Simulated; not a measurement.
BH₇O₄: geometry relaxation (part 1 of 2)

BH₇O₄, computed with RKS BLYP-D4/def2-SVP.

The input holds or restrains some coordinates. It belongs to a series of runs on one base structure; here: pulled along the bonds that form and break, towards end B. Figures and captions count atoms from 1; the log counts them from 0 in places.

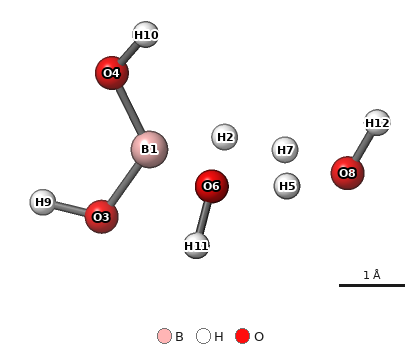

The starting structure (ball-and-stick view, seen on its broad side; atoms are numbered from 1 in the order of the input). Bond lengths as drawn: B–O 1.36 to 1.37 Å and H–O 0.95 to 0.96 Å.

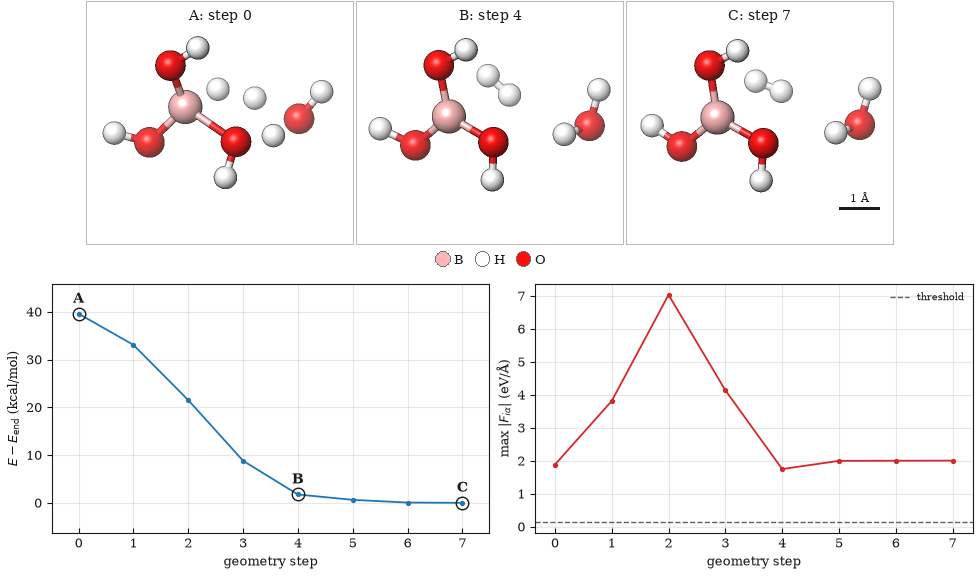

Frames of the restrained relaxation (ball-and-stick view, seen at a tilt) above the curves, on which the letters mark them (the first geometry is step 0 here and step 1 in the log).

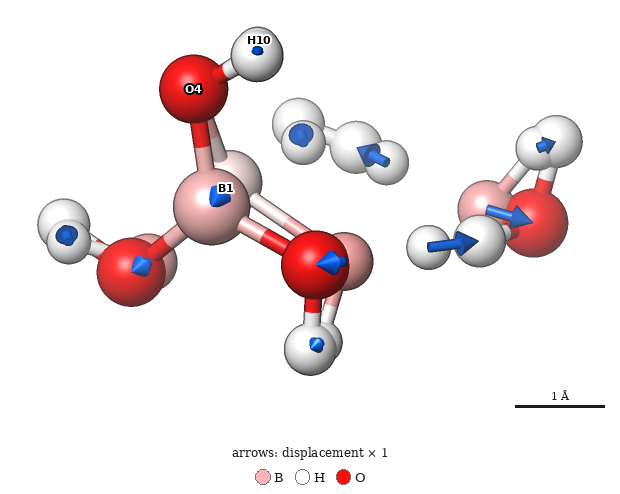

Start (faint) and end (solid) with the displacements as blue arrows, at true length (ball-and-stick view, seen at a tilt). The two geometries are laid on each other by the best rigid fit. The largest move after the best rigid fit is that of H5, 0.61 Å. Largest moves by element: H 0.61 Å, B 0.59 Å, O 0.56 Å. Distances before and after: B1–O6 1.749 → 1.446 Å, H5–O8 1.276 → 0.976 Å, H2–H7 0.984 → 0.706 Å, O4–H10 0.953 → 0.975 Å. New bonds form: H2–H7 (0.98 → 0.71 Å), H5–O8 (1.28 → 0.98 Å). Among the angles that change: O3–B1–O6 107.9° → 118.6°, O4–B1–O6 110.7° → 119.6°, B1–O6–H11 103.3° → 108.7°. After 7 geometry steps the energy has fallen by 39.6 kcal/mol. The largest force component goes from 1.9 to 2 eV/Å. (Atoms are counted from 1 in the order of the input.)

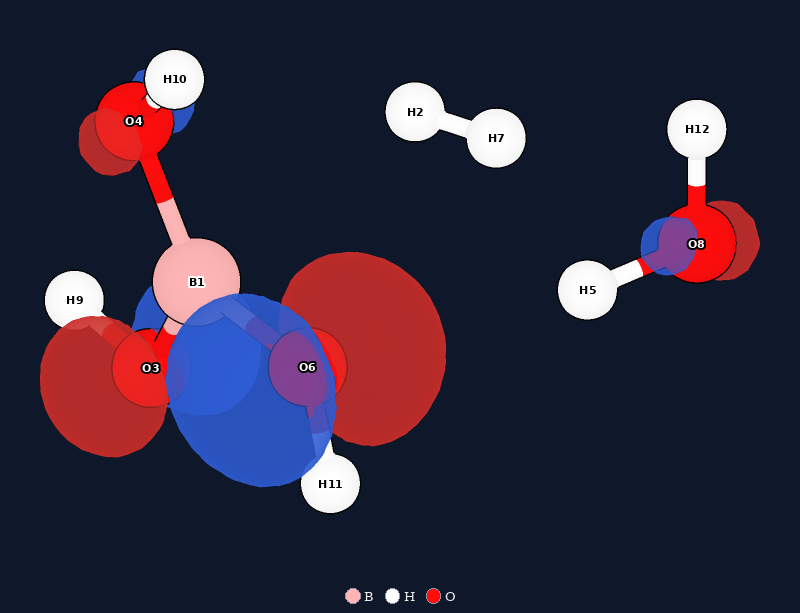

One frontier orbital at ±0.2 Å⁻³ᐟ² (red and blue are the two phases), seen at a tilt. The HOMO−1, at −7.22 eV.

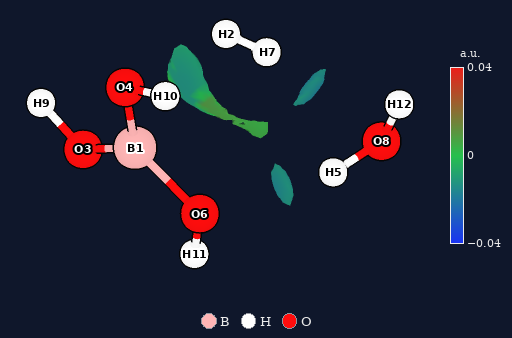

Non-covalent interaction (NCI) plot: the surface where the reduced density gradient is 0.5, for densities under 0.05 a.u., coloured by sign(λ₂)ρ; seen face on. H5···O6 (2.3 Å): a hydrogen bond (blue, attractive) Between H7 and H2 on one side and B1 and O6 on the other: a weak, van der Waals-like contact (green)

The input that produced these results follows, with the program's output.

Input:
```yaml
crystal:
  periodic: [false, false, false]
  atoms:
    - { symbol: B, position_ang: [-0.6933, 0.1855, -0.5756] }
    - { symbol: H, position_ang: [0.6883, -0.3321, -0.9276] }
    - { symbol: O, position_ang: [-1.6038, -0.7811, -0.901] }
    - { symbol: O, position_ang: [-0.8579, 1.4735, -0.995] }
    - { symbol: H, position_ang: [0.7429, -0.3465, 1.2334] }
    - { symbol: O, position_ang: [-0.4401, 0.1249, 1.1541] }
    - { symbol: H, position_ang: [1.387, -0.6004, -0.2895] }
    - { symbol: O, position_ang: [1.8957, -0.7592, 0.8751] }
    - { symbol: H, position_ang: [-2.2893, -0.4664, -1.4871] }
    - { symbol: H, position_ang: [-0.324, 2.1279, -0.5529] }
    - { symbol: H, position_ang: [-1.015, -0.5874, 1.4368] }
    - { symbol: H, position_ang: [2.5095, -0.0388, 1.0292] }
basis:
  gaussian: { orbitals: def2-SVP }
hamiltonian:
  xc: blyp
  dispersion: d4
relax:
  f_tol: 0.15
  max_steps: 25
  restrain:
    - { distance: [0, 5], at: 1.5, k: 30.0 }
    - { distance: [4, 7], at: 0.97, k: 30.0 }
    - { distance: [6, 1], at: 0.62, k: 30.0 }
    - { distance: [0, 1], at: 2.45, k: 30.0 }
    - { distance: [4, 5], at: 2.27, k: 30.0 }
    - { distance: [6, 7], at: 2.27, k: 30.0 }
output:
  orbitals: {}
```

Run as:
```bash
dft run input.yaml --threads 2 --pin off --max-ram 3072MiB --backend cpu --events-out ev --progress --plain --runs-dir out
```

The program's output:
```
The last accepted step is kept in [file] (removed where the run ends without a failure and the disk answers)
Engine: dft, aarch64-unknown-linux-gnu
Functional definition: BLYP
  parameter beta = 0.0042
  parameter a = 0.04918
  parameter b = 0.132
  parameter c = 0.2533
  parameter d = 0.349
  exchange = b88_x(beta = beta)
  correlation = lyp_c(a = a, b = b, c = c, d = d)
1132 factors; their error is unknown
mean field evaluation 1: about -8955.8501 eV, gradient 9.6e1 eV
mean field evaluation 2: about -8915.7545 eV, gradient 1.7e2 eV
mean field evaluation 4: about -8971.0791 eV, gradient 8.3e0 eV
mean field evaluation 8: about -8971.2317 eV, gradient 3.0e-1 eV
mean field evaluation 16: about -8971.1982 eV, gradient 2.2e-4 eV
mean field -8971.19821935 eV, -329.6854536646 hartree, gradient 5.4e-5 eV, S^2 0.000000; 0 other end points of the search recorded, 0 dependent functions left out
the calculation of the forces begins
reference -8971.19853334 eV, -329.6854652035 hartree; 22, 22 occupied and 83, 83 virtual orbitals, 1132 factors
relax step   1: F+E_penalty+E_count = -8971.60481342 eV  Δ(F+E_penalty+E_count) = +0.000e0 eV  max|allowed force component| = 1.881e0 eV/Å  E_restraint = 46.88205529 eV  max|allowed force component, restraints' pulls added| = 3.606e1 eV/Å  Δτ_max = 0.0000 Å  (28 SCF iters, accepted)
  distance B 0 - O 5 = 1.7492 Å
  distance H 4 - O 7 = 1.2758 Å
  distance H 6 - H 1 = 0.9835 Å
  distance B 0 - H 1 = 1.5168 Å
  distance H 4 - O 5 = 1.2759 Å
  distance H 6 - O 7 = 1.2807 Å
these checks for a lower state are left out or cut short: starts, cluster_reference, orbital_swaps, neighbouring_geometries, increment
1132 factors; their error is unknown
mean field -8971.51178045 eV, -329.6969768224 hartree, gradient 9.6e-6 eV, S^2 0.000000; 0 other end points of the search recorded, 0 dependent functions left out
the calculation of the forces begins
reference -8971.51209078 eV, -329.6969882269 hartree; 22, 22 occupied and 83, 83 virtual orbitals, 1132 factors
relax step   2: F+E_penalty+E_count = -8971.88785291 eV  Δ(F+E_penalty+E_count) = -2.830e-1 eV  max|allowed force component| = 3.813e0 eV/Å  E_restraint = 19.13932704 eV  max|allowed force component, restraints' pulls added| = 2.510e1 eV/Å  Δτ_max = 0.1947 Å  (35 SCF iters, accepted)
  distance B 0 - O 5 = 1.6192 Å
  distance H 4 - O 7 = 1.1159 Å
  distance H 6 - H 1 = 0.7191 Å
  distance B 0 - H 1 = 1.8727 Å
  distance H 4 - O 5 = 1.5997 Å
  distance H 6 - O 7 = 1.6006 Å
these checks for a lower state are left out or cut short: starts, cluster_reference, orbital_swaps, neighbouring_geometries, increment
1132 factors; their error is unknown
mean field evaluation 32: about -8972.0286 eV, gradient 1.6e-4 eV
mean field -8972.02861998 eV, -329.7159703250 hartree, gradient 6.7e-6 eV, S^2 0.000000; 0 other end points of the search recorded, 0 dependent functions left out
the calculation of the forces begins
reference -8972.02892996 eV, -329.7159817164 hartree; 22, 22 occupied and 83, 83 virtual orbitals, 1132 factors
relax step   3: F+E_penalty+E_count = -8972.38893179 eV  Δ(F+E_penalty+E_count) = -5.011e-1 eV  max|allowed force component| = 7.032e0 eV/Å  E_restraint = 4.66363185 eV  max|allowed force component, restraints' pulls added| = 1.016e1 eV/Å  Δτ_max = 0.1948 Å  (32 SCF iters, accepted)
  distance B 0 - O 5 = 1.4758 Å
  distance H 4 - O 7 = 0.9493 Å
  distance H 6 - H 1 = 0.6181 Å
  distance B 0 - H 1 = 2.1673 Å
  distance H 4 - O 5 = 1.9480 Å
  distance H 6 - O 7 = 1.9146 Å
these checks for a lower state are left out or cut short: starts, cluster_reference, orbital_swaps, neighbouring_geometries, increment
1132 factors; their error is unknown
mean field -8972.59649385 eV, -329.7368393046 hartree, gradient 2.4e-5 eV, S^2 0.000000; 0 other end points of the search recorded, 0 dependent functions left out
the calculation of the forces begins
reference -8972.59680697 eV, -329.7368508115 hartree; 22, 22 occupied and 83, 83 virtual orbitals, 1132 factors
relax step   4: F+E_penalty+E_count = -8972.93970770 eV  Δ(F+E_penalty+E_count) = -5.508e-1 eV  max|allowed force component| = 4.138e0 eV/Å  E_restraint = 0.37962682 eV  max|allowed force component, restraints' pulls added| = 3.419e0 eV/Å  Δτ_max = 0.1953 Å  (31 SCF iters, accepted)
  distance B 0 - O 5 = 1.4227 Å
  distance H 4 - O 7 = 0.9509 Å
  distance H 6 - H 1 = 0.6659 Å
  distance B 0 - H 1 = 2.4092 Å
  distance H 4 - O 5 = 2.1846 Å
  distance H 6 - O 7 = 2.1811 Å
these checks for a lower state are left out or cut short: starts, cluster_reference, orbital_swaps, neighbouring_geometries, increment
1132 factors; their error is unknown
mean field -8972.91367787 eV, -329.7484956024 hartree, gradient 9.2e-6 eV, S^2 0.000000; 0 other end points of the search recorded, 0 dependent functions left out
the calculation of the forces begins
reference -8972.91400225 eV, -329.7485075231 hartree; 22, 22 occupied and 83, 83 virtual orbitals, 1132 factors
relax step   5: F+E_penalty+E_count = -8973.24550518 eV  Δ(F+E_penalty+E_count) = -3.058e-1 eV  max|allowed force component| = 1.748e0 eV/Å  E_restraint = 0.27534457 eV  max|allowed force component, restraints' pulls added| = 2.303e0 eV/Å  Δτ_max = 0.1937 Å  (34 SCF iters, accepted)
  distance B 0 - O 5 = 1.4489 Å
  distance H 4 - O 7 = 0.9835 Å
  distance H 6 - H 1 = 0.7428 Å
  distance B 0 - H 1 = 2.4657 Å
  distance H 4 - O 5 = 2.2619 Å
  distance H 6 - O 7 = 2.2827 Å
these checks for a lower state are left out or cut short: starts, cluster_reference, orbital_swaps, neighbouring_geometries, increment
1132 factors; their error is unknown
mean field -8972.96640356 eV, -329.7504332358 hartree, gradient 2.6e-5 eV, S^2 0.000000; 0 other end points of the search recorded, 0 dependent functions left out
the calculation of the forces begins
reference -8972.96672756 eV, -329.7504451424 hartree; 22, 22 occupied and 83, 83 virtual orbitals, 1132 factors
relax step   6: F+E_penalty+E_count = -8973.29401066 eV  Δ(F+E_penalty+E_count) = -4.851e-2 eV  max|allowed force component| = 1.997e0 eV/Å  E_restraint = 0.15777236 eV  max|allowed force component, restraints' pulls added| = 4.445e-1 eV/Å  Δτ_max = 0.2000 Å  (32 SCF iters, accepted)
  distance B 0 - O 5 = 1.4440 Å
  distance H 4 - O 7 = 0.9741 Å
  distance H 6 - H 1 = 0.7051 Å
  distance B 0 - H 1 = 2.4579 Å
  distance H 4 - O 5 = 2.2626 Å
  distance H 6 - O 7 = 2.2735 Å
these checks for a lower state are left out or cut short: starts, cluster_reference, orbital_swaps, neighbouring_geometries, increment
1132 factors; their error is unknown
mean field evaluation 64: about -8972.9903 eV, gradient 1.4e-5 eV
mean field -8972.99033932 eV, -329.7513128589 hartree, gradient 1.4e-5 eV, S^2 0.000000; 0 other end points of the search recorded, 0 dependent functions left out
the calculation of the forces begins
reference -8972.99066132 eV, -329.7513246919 hartree; 22, 22 occupied and 83, 83 virtual orbitals, 1132 factors
```

The BLYP-D4/def2-SVP relaxation behind this (12 atoms in its input) took 12 s (wall time) on 2 threads of Arm Neoverse V2, with a peak memory of 0.13 GiB. The host was shared with other jobs. The program was a development build.
